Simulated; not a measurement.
IrSeS: single-point calculation

IrSeS (slab, 3 atoms in the cell), computed with DFT PBE+D3(BJ), scalar-relativistic, plane waves, PAW, no spin polarisation.

It belongs to a series of runs on one base structure; here: clean surface. Figures and captions count atoms from 1; the log counts them from 0 in places.

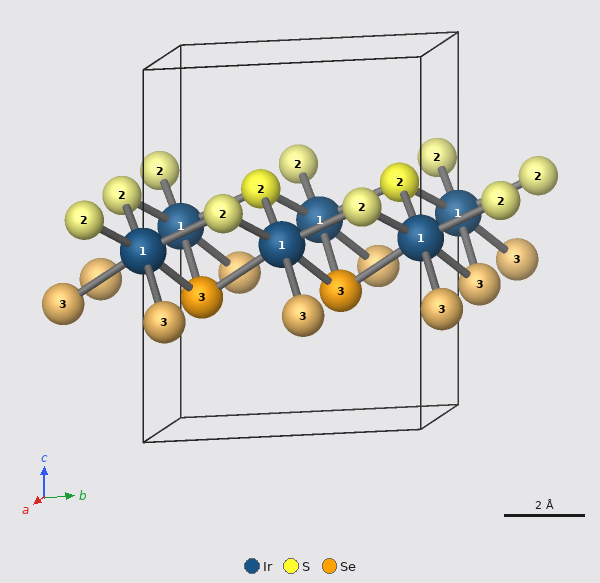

Figure 1. The structure (ball-and-stick view of the 1 × 2 repeat of the cell, with the vacuum cut short, seen slightly off an axis; neighbours outside the cell are drawn fainter; atoms are numbered from 1 in the order of the input). An atom can appear more than once, as a periodic image. Near neighbours in the periodic cell (some may lie outside the picture): Ir has 3 S at 2.33 Å and 3 Se at 2.53 Å; S has 3 Ir at 2.33 Å; Se has 3 Ir at 2.53 Å.

**Input**
```yaml
crystal:
  lattice:
    - [3.6017368629, 0.0, 0.0]
    - [-1.8008684315, 3.1191956211, 0.0]
    - [0.0, 0.0, 20.5022003103]
  atoms:
    - { symbol: Ir, position: [0.0, 0.0, 0.5095598622] }
    - { symbol: S, position: [0.3333333333, 0.6666666667, 0.5610227262] }
    - { symbol: Se, position: [0.6666666667, 0.3333333333, 0.4389772738] }
basis:
  ecutwfc: 420.0
  fft_grid_basis: typed
kpoints:
  mp_grid: { grid: [24, 24, 1] }
hamiltonian:
  xc: pbe
  dispersion: d3bj
  pseudopotentials: { kind: paw }
scf:
  occupations: { method: gaussian, width: 0.05 }
output:
  forces: true
  eigenvalues: true
  band_densities:
    - { e_range: [-2.0, -1.0] }
    - { e_range: [-1.0, -0.5] }
    - { e_range: [-0.5, -0.25] }
    - { e_range: [-0.25, 0.0] }
    - { e_range: [0.0, 0.25] }
    - { e_range: [0.25, 0.5] }
    - { e_range: [0.5, 1.0] }
    - { e_range: [1.0, 1.5] }
  band_residual_tolerance: 1.0e-05
  write_potential: true
  elf: true
  write_density: true
  volumetric_format: npy
efield:
  axis: 3
  dipole_correction: true
  ramp_width: 0.04
checkpoint:
  read: start.run
  write: ck
  compress: false
  write_wavefunctions: false
  write_every: 100000
```

Run on 1 thread of Arm Neoverse N1, 98 GiB of memory available, shared host.

Launch command:
```bash
dft run input.yaml --threads 1 --pin off --max-ram 2211MiB --backend cpu --events-out ev --progress --plain --runs-dir out
```

**What the program printed**
```
Engine: dft, aarch64-unknown-linux-gnu
Pseudopotentials: kind: paw
Pseudopotential: Ir, paw, valence charge 17, recommended cutoff 420 eV (normal), Ir.paw
Pseudopotential: S, paw, valence charge 6, recommended cutoff 420 eV (normal), S.paw
Pseudopotential: Se, paw, valence charge 16, recommended cutoff 420 eV (normal), Se.paw
Functional definition: PBE
  parameter kappa = 0.804
  parameter beta = 0.06672455060314922
  exchange = pbe_x(kappa = kappa, mu = beta*pi^2/3)
  correlation = pbe_c(beta = beta)
Crystal: 3 atoms, lattice volume = 230.332 Å³
Basis set: ecut = 420 eV, 4425 PW (Γ), exchange–correlation on 50×50×288 points (8 copies of the dense FFT grid, shifted against one another)
Bands: 24, of which v1, the nominal top of the filled ones, is band 20 counted from 1 (19 counted from 0)
Symmetry: 6 space group operations
Space group: P3m1 (ITA 156), of the structure as read, at distance tolerance 6.1e-5 Å
k-points: 61 of 576 (time reversal used)
Non-local potential: Ir, projectors of the file, l = 0: 3, l = 1: 2, l = 2: 2, l = 3: 1
Non-local potential: S, projectors of the file, l = 0: 2, l = 1: 2, l = 2: 2
Non-local potential: Se, projectors of the file, l = 0: 2, l = 1: 2, l = 2: 3, l = 3: 1
PAW form: soft (Blöchl's): semilocal exchange-correlation on the pseudo side does not see the compensation charge
PAW one-centre angular grid: Ir, 590 points (default); XC on 64 Gauss nodes
PAW one-centre angular grid: S, 110 points (default); XC on 64 Gauss nodes
PAW one-centre angular grid: Se, 590 points (default); XC on 64 Gauss nodes
Initial density: read from a saved state, or passed on in memory by an earlier SCF of this step, an earlier step, the calling program or the single point that the run made first
Initial wavefunctions: pseudopotential atomic-orbital guess
Functional: x = pbe(κ = 0.804, μ = 0.2195149727645171), c = pbe(β = 0.06672455060314922)
iter 1 solved again at ethr=1.61e-6 eV; its pass at ethr=3.10e-3 eV (dr2=6.26e-4 eV) is discarded
SCF iter   1: F=—  HF=-18307.951946 eV  |F-HF|=—  |Δ(HF+E_count)|=         —  Δρ=4.39e-4  dr2=2.80e-4  ethr=1.61e-6  p=0.002 e·Å  D=1.63e-3 V/Å  ΔV_dip=-0.03 eV  dr2_dipole=4.26e-6  V_vac-E_F(+/−)=5.40/5.44 eV  ⟨swp⟩=3.2  Hψ=11638  notcnv=0
efield: sawtooth ramp at fractional position 0.9800 (handed on by an earlier solve), width 0.0400; the density the first Hamiltonian is built on has a dipole p = 0.002 e·Å; the dipole correction subtracts the counter field D = 1.63e-3 V/Å, which shifts the + side's vacuum level by -0.03 eV against the − side's; the planar-averaged density in the ramp window peaks in size at 8.1e-6 e/Å³
preconditioner: auto → LDOS  [metal: Δε(μ)=0.010 eV  Ē_g=8.928 eV  σ=0.050 eV  W_gap=0.11  n_scr=18 (ndim 8)  ℏωp=11.2 eV  f_vac=0.711  D(μ)=2.81/eV (n_scr^D=8)  β→1.0]
SCF iter   2: F=—  HF=-18307.951878 eV  |F-HF|=—  |Δ(HF+E_count)|=   6.87e-5  Δρ=1.76e-4  dr2=5.77e-5  ethr=7.18e-7  p=0.002 e·Å  D=1.35e-3 V/Å  ΔV_dip=-0.03 eV  dr2_dipole=1.41e-7  V_vac-E_F(+/−)=5.40/5.43 eV  ⟨swp⟩=2.0  Hψ=2618  notcnv=0
SCF iter   3: F=—  HF=-18307.951980 eV  |F-HF|=—  |Δ(HF+E_count)|=   1.02e-4  Δρ=6.37e-5  dr2=1.04e-5  ethr=1.48e-7  p=0.002 e·Å  D=1.38e-3 V/Å  ΔV_dip=-0.03 eV  dr2_dipole=2.67e-9  V_vac-E_F(+/−)=5.40/5.43 eV  ⟨swp⟩=2.0  Hψ=2432  notcnv=0
SCF iter   4: F=—  HF=-18307.951982 eV  |F-HF|=—  |Δ(HF+E_count)|=   2.82e-6  Δρ=2.84e-5  dr2=2.27e-6  ethr=2.66e-8  p=0.002 e·Å  D=1.39e-3 V/Å  ΔV_dip=-0.03 eV  dr2_dipole=4.39e-8  V_vac-E_F(+/−)=5.40/5.43 eV  ⟨swp⟩=2.0  Hψ=1897  notcnv=0
SCF iter   5: F=—  HF=-18307.951983 eV  |F-HF|=—  |Δ(HF+E_count)|=   2.28e-7  Δρ=8.51e-6  dr2=3.39e-7  ethr=5.83e-9  p=0.002 e·Å  D=1.41e-3 V/Å  ΔV_dip=-0.03 eV  dr2_dipole=1.15e-8  V_vac-E_F(+/−)=5.40/5.43 eV  ⟨swp⟩=2.0  Hψ=1993  notcnv=0
SCF iter   6: F=-18307.951983 eV  HF=-18307.951983 eV  |F-HF|=3.71e-8  |Δ(HF+E_count)|=   2.43e-7  Δρ=2.86e-6  dr2=5.79e-8  ethr=2.56e-10  p=0.002 e·Å  D=1.42e-3 V/Å  ΔV_dip=-0.03 eV  dr2_dipole=9.08e-9  V_vac-E_F(+/−)=5.40/5.43 eV  ⟨swp⟩=19.4  Hψ=12825  notcnv=0
SCF 1 converged in 6 iterations: F = -18307.951983 eV  dr2 = 5.79e-8
  greatest PAW one-centre occupation: 1.000 electrons in one spin orbital (limit 2), on the Ir atom at site 0 (counted from 0), in its partial waves of l = 0
WARN: The input density's exchange-correlation potential varies sharply where the density is thin. Do not read a vacuum level from v_tot or v_xc, or from such a field of the output density. On a cell that repeats whose density bears no net charge and no dipole along the vacuum's axis use v_es (v_loc + v_h of the components); under efield.dipole_correction with no amplitude use v_es + v_field, which holds any external_charges[].barrier, or the levels of the report's work_function block, which leave it out; under a non-zero efield.amplitude the vacuum is tilted and has no level; on a cell that repeats and bears such a dipole with no correction it is tilted too, and efield.dipole_correction with no amplitude gives each side of its ramp a level where efield: is served; in a cell that repeats whose density bears a net charge (total_charge, or a fill off its count) it is curved and has none; of a slab under crystal.periodic whose density bears no net charge use v_es, which has a level on each side, short of where the two are joined; of another it falls or rises all the way out and has none; of a slab beside external_charges read slab_vacuum_level instead, which it has where they leave it neutral. The grid or the basis barely resolves most such structure, and the values can differ between equally converged runs; as a rule a tighter scf.convergence.dr2_threshold does not remove it. Where the density itself ripples (under the LDA too) a higher basis.ecutwfc lessens it. The files hold the spikes' plane waves up to the density's cutoff. Files: v_tot and the like, and their columns of v_z.tsv (output.write_potential); v_xc and the like, and their columns of v_comp_z.tsv (output.write_potential_components); where files of the output density stand in their place, no point of their own thin density is over the threshold below, and this is of outcome.potential() and, of a run that writes arrays (npy), the arrays of these names. Measured: with its Gaussian average of σ = 0.25 Å subtracted twice, the exchange-correlation potential is over 0.1 eV at 6 of the grid points where the equally averaged density (valence and model cores) is under 1e-3 e/Å³, and 0.128 eV at the most among them, at an averaged density of 7.7e-8 e/Å³. See output.write_potential in the manual, Limitations
SCF converged after 6 iterations
Free energy (F): -18307.951983 eV
Harris-Foulkes:  -18307.951983 eV  (|F-HF|=3.71e-8)
Internal energy: -18307.948452 eV  (E = F + TS)
E sigma→0 (E₀):  -18307.950218 eV
Entropy (-TS):   -0.003530 eV (-1.177 meV/atom)
Fermi energy:    -1.144948 eV
Dipole field:    D = 0.001538 V/Å  (p = 0.001957 e·Å, saw-weighted, corrected)
Work function:   Φ+ = 5.3952 eV   Φ− = 5.4267 eV
Levels:          The Fermi level and band energies are counted from a zero that moves with the ramp; work functions are not
--- Per-component energies (eV) ---
  E_band       = -1103.353376
  E_kinetic    = 848.402215
  E_local      = -32523.711635  (includes V_loc(G=0)·N_el)
  E_nonlocal   = -493.295752
  E_hartree    = 15784.586515
  E_xc         = -468.414034
  E_vxc        = -484.520204  (∫ρ·V_xc dr)
  E_paw        = -11735.867950  (= ΣΔE_a)
  E_vpaw       = -19.398197  (= ΣTr[D̂ρ^β])
  E_aug_tail   = -0.000521  (compensation charges beyond the density's cutoff)
  E_efield     = 0.000002  (sawtooth field / dipole correction)
  E_vefield    = 0.014119  (∫n·V_field dr)
  E_ewald      = 10281.185652
  E_disp       = -0.832944  (pairwise vdW)
  E_smearing   = -0.003530  (= −TS)
  E_closure    = -0.000000  (closes the sum)
  Σ components = -18307.951983   (vs F -18307.951983, Δ=0.00e0)
--- Forces (eV/Å), atoms counted from 1 ---
  atom   1  Ir    -0.00000000     0.00000000    -0.01041658
  atom   2  S     -0.00000000     0.00000000     0.01156446
  atom   3  Se     0.00000000    -0.00000000    -0.00117761
  max |Σ_I F_I| component: 2.97e-5 eV/Å
--- Band table (eV; the first three rows and the last of 61) ---
  k-point 0: bands = ["-93.1751", "-50.0774", "-50.0774", "-50.0716", "-48.7009", "-48.7009", "-48.6574", "-48.6574", "-48.6415", "-15.8010", "-13.6875", "-6.6914", "-6.6914", "-6.5835", "-3.4529", "-3.4529", "-2.6173", "-1.4570", "-1.4570", "-1.3937", "2.4365", "2.4365", "3.3729", "3.8590"]
  k-point 1: bands = ["-93.1751", "-50.0779", "-50.0776", "-50.0715", "-48.7009", "-48.7009", "-48.6574", "-48.6574", "-48.6415", "-15.7797", "-13.6899", "-6.7117", "-6.6770", "-6.5525", "-3.5001", "-3.4847", "-2.5953", "-1.7406", "-1.4306", "-1.1395", "2.2755", "2.3970", "3.4306", "3.8966"]
  k-point 2: bands = ["-93.1751", "-50.0793", "-50.0779", "-50.0714", "-48.7010", "-48.7009", "-48.6574", "-48.6574", "-48.6414", "-15.7162", "-13.6969", "-6.7497", "-6.6347", "-6.4799", "-3.6502", "-3.5699", "-2.5652", "-2.0002", "-1.3646", "-0.9194", "1.9034", "2.2919", "3.5826", "3.9928"]
  k-point 60: bands = ["-93.1745", "-50.0989", "-50.0931", "-50.0707", "-48.7019", "-48.7002", "-48.6577", "-48.6558", "-48.6410", "-14.1187", "-13.6727", "-6.8640", "-6.5555", "-6.3539", "-4.6908", "-4.2926", "-4.0923", "-2.7970", "-1.9038", "-1.2123", "0.6443", "1.6768", "5.3617", "6.8574"]
--- Band densities, each state counted as filled ---
  window                                       electrons  max residual (eV)  cut levels
  e_range: [-2, -1]                             3.250000             3.5e-9           0
  e_range: [-1, -0.5]                           1.340278             3.2e-9           0
  e_range: [-0.5, -0.25]                        0.486111             3.3e-9           0
  e_range: [-0.25, 0]                           1.010417             3.1e-9           0
  e_range: [0, 0.25]                            0.541667             3.1e-6           0
  e_range: [0.25, 0.5]                          0.458333             2.8e-6           0
  e_range: [0.5, 1]                             0.000000                  -           0
  e_range: [1, 1.5]                             0.000000                  -           0
```

**File band_densities.tsv**
```
# window	n_electrons	max_residual_ev	n_cut_levels
# fermi_ev = -1.144948
# range_zeros_ev = -1.144948
# range_zeros_ev: from where a range's energies are measured, in spin up and in spin down where the run solves two channels
e_range_-2_-1	3.250000	3.465e-9	0
e_range_-1_-0.5	1.340278	3.205e-9	0
e_range_-0.5_-0.25	0.486111	3.255e-9	0
e_range_-0.25_0	1.010417	3.126e-9	0
e_range_0_0.25	0.541667	3.117e-6	0
e_range_0.25_0.5	0.458333	2.847e-6	0
e_range_0.5_1	0.000000	-	0
e_range_1_1.5	0.000000	-	0
```

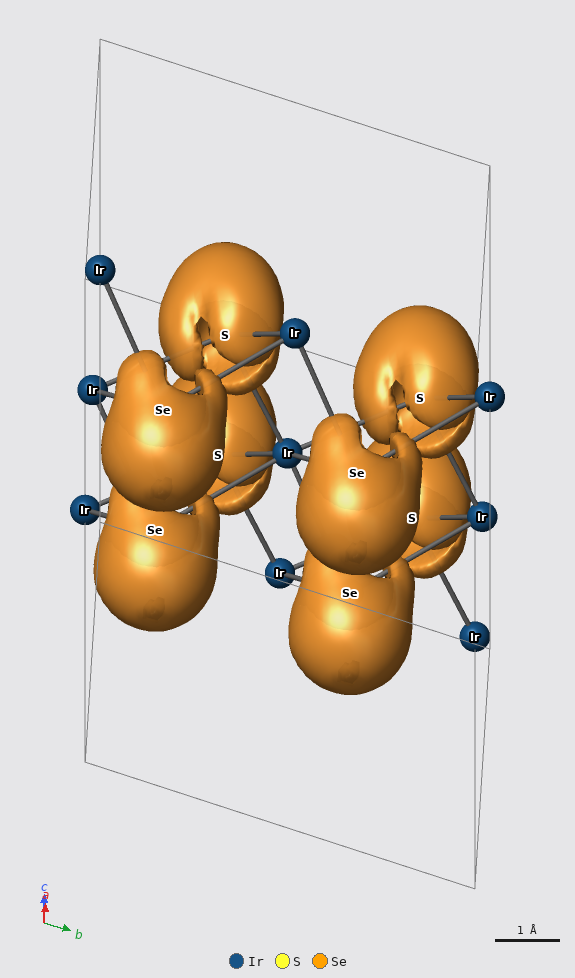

Figure 2. Isosurface of the ELF at 0.75 (orange), seen at an oblique angle. Only the valence region is drawn (cores and ρ < 0.01 e/Å³ removed). Sticks mark near contacts. Along the contacts the grid gives the following. Ir–S (2.33 Å): the ELF is about 0.45 at the midpoint. Ir–Se (2.53 Å): the ELF is about 0.50 at the midpoint. In a PAW calculation such maps are meaningful between the atoms, not at the nuclei.

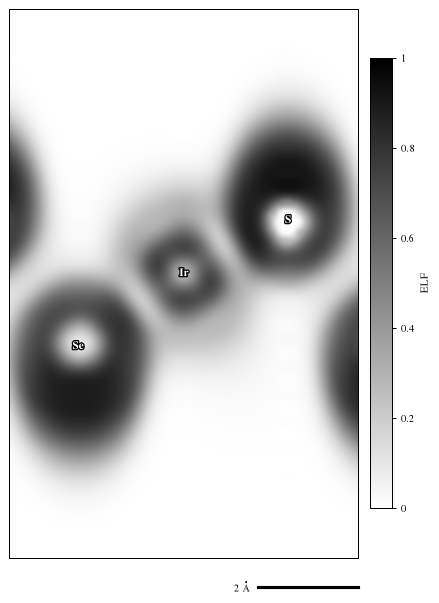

Figure 3. Electron localisation function on the (110) plane of the calculation cell, a cut from vacuum to vacuum. The section cuts through Ir, S and Se sites. Ir–S (2.33 Å): the ELF is about 0.45 at the midpoint. Ir–Se (2.53 Å): the ELF is about 0.50 at the midpoint. The strong features right at Ir lie inside the PAW spheres (semicore, d or f shells) and say nothing about bonding.

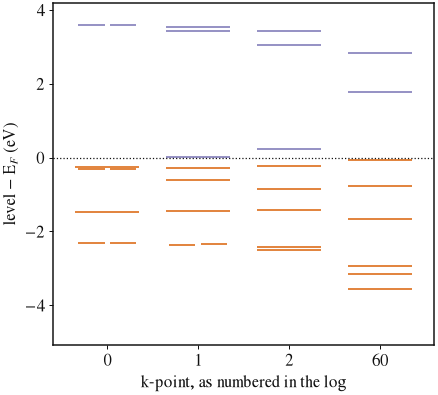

Figure 4. Kohn–Sham levels near the Fermi level (dotted) at the few k-points that the log prints; levels within 0.02 eV of each other stand side by side. The system is metallic on the full mesh.

**Results in brief**

| quantity | value |
| --- | --- |
| outcome | converged |
| electrons treated | 39 |
| free energy | −18307.9520 eV |
| work function, top face | 5.40 eV |
| work function, bottom face | 5.43 eV |
| Fermi energy | −1.145 eV |
| gap on the k-point mesh | none (metallic) |
| work function (upper face) | 5.40 eV |
| largest force (length of the vector) | 0.012 eV/Å |
| wall time | 71 s |
| peak memory | 0.57 GiB |

**Remarks**

Notes on the run: the exchange-correlation potential is rough where the density is thin. Spin–orbit coupling is left out, which matters for Ir. The cell holds an odd number of electrons but the run has no spin polarisation, so a band is left half filled.
